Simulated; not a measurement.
# Run report: SiH$_{4}$, geometry relaxation

SiH$_{4}$, SMILES [SiH4], computed with MP2/pcseg-1, RHF.

The geometry comes from this level: PBE0-D4/def2-TZVP. Figures and captions count atoms from 1; the log counts them from 0 in places.

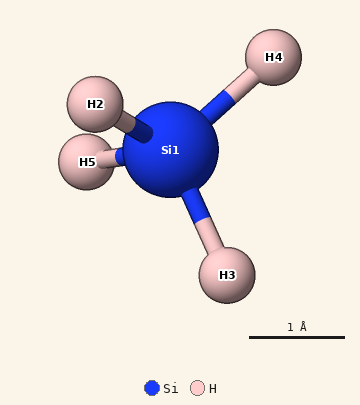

Figure 1. The input geometry (ball-and-stick view, seen at a tilt; atoms are numbered from 1 in the order of the input). Bond lengths as drawn: H–Si 1.48 Å.

## Input
```yaml
basis:
  gaussian: {orbitals: pcseg-1.json}
crystal:
  periodic: [false, false, false]
  atoms:
    - {symbol: Si, position_ang: [-0.000000, 0.000000, -0.000100]}
    - {symbol: H, position_ang: [0.967600, -0.688400, 0.890900]}
    - {symbol: H, position_ang: [-1.331000, 0.044900, 0.656000]}
    - {symbol: H, position_ang: [-0.105100, -0.740300, -1.282600]}
    - {symbol: H, position_ang: [0.468500, 1.383800, -0.264200]}
correlation: {method: mp2, frozen_orbitals: {H: 0, Si: 5}}
relax: {f_tol: 0.002}
```

Machine: 1 thread of Intel Xeon (Sapphire Rapids), 16 GiB of memory available, shared host.

Run as:
```bash
dft run job.yaml --threads 1 --pin off --max-ram 3480MiB --events-out events.jsonl --progress --plain --runs-dir runs
```

## Log
```
The last accepted step is kept in runs//last_step.txt (removed where the run ends without a failure and the disk answers)
Functional definition: HF
  name "HF"
  exchange = exact_x
  correlation = 0
these checks for a lower state are left out or cut short: cluster_reference
397 factors; integrals over basis functions are off by at most 6.9e-5 eV
mean field evaluation 1: about -7923.9904 eV, gradient 9.7e0 eV
mean field evaluation 2: about -7923.9998 eV, gradient 9.7e0 eV
mean field evaluation 4: about -7924.5901 eV, gradient 2.8e-1 eV
mean field evaluation 8: about -7924.5904 eV, gradient 3.8e-4 eV
mean field -7924.59040620 eV, -291.2233259477 hartree, gradient 1.0e-6 eV, S^2 0.000000; 0 other end points of the search recorded, 0 dependent functions left out
5 core orbitals not correlated: weight in the atoms' cores, before any rotation towards them, 1.000 or more for the frozen orbitals, at most 0.000 for the correlated occupied ones
reference -7924.59040620 eV, -291.2233259477 hartree; 4, 4 occupied and 29, 29 virtual orbitals, 397 factors
second order -2.90168313 eV of doubles, -0.00000000 eV of singles
the calculation of the forces begins
relax step   1: F+E_penalty+E_count = -7927.49208933 eV  Δ(F+E_penalty+E_count) = +0.000e0 eV  max|allowed force component| = 1.256e-1 eV/Å  Δτ_max = 0.0000 Å  (29 SCF iters, accepted)
these checks for a lower state are left out or cut short: starts, cluster_reference, orbital_swaps, neighbouring_geometries, increment
397 factors; integrals over basis functions are off by at most 6.8e-5 eV
mean field evaluation 16: about -7924.5922 eV, gradient 1.5e-5 eV
mean field -7924.59216760 eV, -291.2233906779 hartree, gradient 5.2e-7 eV, S^2 0.000000; 0 other end points of the search recorded, 0 dependent functions left out
5 core orbitals not correlated: weight in the atoms' cores, before any rotation towards them, 1.000 or more for the frozen orbitals, at most 0.000 for the correlated occupied ones
reference -7924.59216760 eV, -291.2233906779 hartree; 4, 4 occupied and 29, 29 virtual orbitals, 397 factors
second order -2.90166438 eV of doubles, -0.00000000 eV of singles
the calculation of the forces begins
relax step   2: F+E_penalty+E_count = -7927.49383198 eV  Δ(F+E_penalty+E_count) = -1.743e-3 eV  max|allowed force component| = 2.371e-2 eV/Å  Δτ_max = 0.0055 Å  (28 SCF iters, accepted)
these checks for a lower state are left out or cut short: starts, cluster_reference, orbital_swaps, neighbouring_geometries, increment
397 factors; integrals over basis functions are off by at most 6.8e-5 eV
mean field -7924.59222290 eV, -291.2233927101 hartree, gradient 2.6e-6 eV, S^2 0.000000; 0 other end points of the search recorded, 0 dependent functions left out
5 core orbitals not correlated: weight in the atoms' cores, before any rotation towards them, 1.000 or more for the frozen orbitals, at most 0.000 for the correlated occupied ones
reference -7924.59222290 eV, -291.2233927101 hartree; 4, 4 occupied and 29, 29 virtual orbitals, 397 factors
second order -2.90167275 eV of doubles, -0.00000000 eV of singles
the calculation of the forces begins
relax step   3: F+E_penalty+E_count = -7927.49389566 eV  Δ(F+E_penalty+E_count) = -6.367e-5 eV  max|allowed force component| = 2.504e-4 eV/Å  Δτ_max = 0.0013 Å  (21 SCF iters, accepted)
these checks for a lower state are left out or cut short: cluster_reference
397 factors; integrals over basis functions are off by at most 6.8e-5 eV
mean field evaluation 32: about -7923.9897 eV, gradient 9.7e0 eV
```

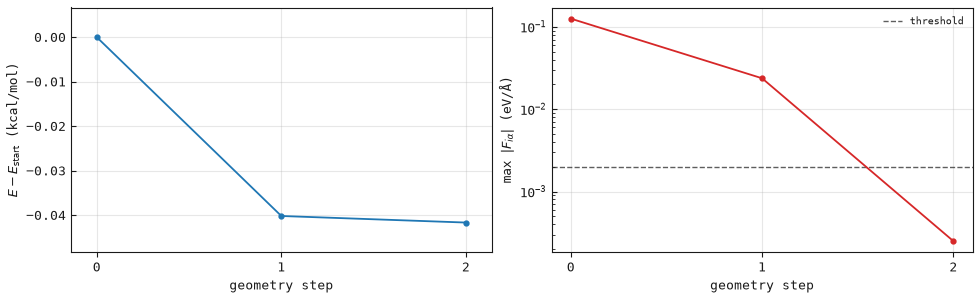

Figure 2. Progress of the relaxation, step by step (the first geometry is step 0 here and step 1 in the log). After 2 geometry steps the energy has fallen by 0.04 kcal/mol. Largest force component: 0.13 eV/Å at the start, 0.00025 eV/Å at the end. The largest moves after the best rigid fit, 0.007 Å, are those of H2, H3, H4 and H5. Si stays in place. Among the contacts that change: Si1–H2 1.485 → 1.478 Å. (Atoms are counted from 1 in the order of the input.)

```
mean field -7924.59222290 eV, -291.2233927101 hartree, gradient 2.6e-6 eV, S^2 0.000000; 1 other end points of the search recorded, 0 dependent functions left out
5 core orbitals not correlated: weight in the atoms' cores, before any rotation towards them, 1.000 or more for the frozen orbitals, at most 0.000 for the correlated occupied ones
reference -7924.59222290 eV, -291.2233927101 hartree; 4, 4 occupied and 29, 29 virtual orbitals, 397 factors
second order -2.90167275 eV of doubles, -0.00000000 eV of singles
the calculation of the forces begins
Total energy: -7927.49389566 eV, -291.3300272170 hartree
Atom 0 at     0.000001     0.000005    -0.000024 Å, force    -0.000008    -0.000049     0.000250 eV/Å
Atom 1 at     0.963298    -0.685310     0.886844 Å, force     0.000186    -0.000091    -0.000015 eV/Å
Atom 2 at    -1.325033     0.044737     0.652985 Å, force    -0.000181     0.000052    -0.000077 eV/Å
Atom 3 at    -0.104619    -0.736933    -1.276788 Å, force     0.000013     0.000075    -0.000030 eV/Å
Atom 4 at     0.466353     1.377501    -0.263017 Å, force    -0.000009     0.000013    -0.000127 eV/Å
Dipole moment:     0.000001     0.000006    -0.000031 e Å
Checks for a lower state left out: cluster_reference
```

## Trajectory as extended XYZ (Å, eV, eV/Å), 3 frames, from step=1 to step=3
```
5
Properties=species:S:1:pos:R:3:forces:R:3 step=1 energy=-7927.49209
Si    0.0000    0.0000   -0.0001    0.0002   0.0009   0.0019
H     0.9676   -0.6884    0.8909   -0.0869   0.0620  -0.0808
H    -1.3310    0.0449    0.6560    0.1199  -0.0039  -0.0597
H    -0.1051   -0.7403   -1.2826    0.0095   0.0666   0.1150
H     0.4685    1.3838   -0.2642   -0.0426  -0.1257   0.0236
5
Properties=species:S:1:pos:R:3:forces:R:3 step=2 energy=-7927.49383
Si    0.0000    0.0000    0.0000    0.0001   0.0003  -0.0002
H     0.9642   -0.6859    0.8876   -0.0167   0.0118  -0.0151
H    -1.3262    0.0448    0.6535    0.0229  -0.0008  -0.0111
H    -0.1047   -0.7375   -1.2778    0.0018   0.0124   0.0217
H     0.4667    1.3787   -0.2633   -0.0080  -0.0237   0.0047
5
Properties=species:S:1:pos:R:3:forces:R:3 step=3 energy=-7927.49390
Si    0.0000    0.0000    0.0000    0.0000   0.0000   0.0003
H     0.9633   -0.6853    0.8868    0.0002  -0.0001   0.0000
H    -1.3250    0.0447    0.6530   -0.0002   0.0001  -0.0001
H    -0.1046   -0.7369   -1.2768    0.0000   0.0001   0.0000
H     0.4664    1.3775   -0.2630    0.0000   0.0000  -0.0001
```

## Key numbers

- outcome: converged
- total energy: −291.330027 hartree
- SCF energy: −291.223393 hartree
- MP2 energy: −291.330027 hartree
- correlation energy: −0.106635 hartree
- basis functions: 38
- largest force: 0.000 eV/Å
- SCF solution under orbital rotations: stable
- wall time: 0.84 s
- peak memory: 0.098 GiB
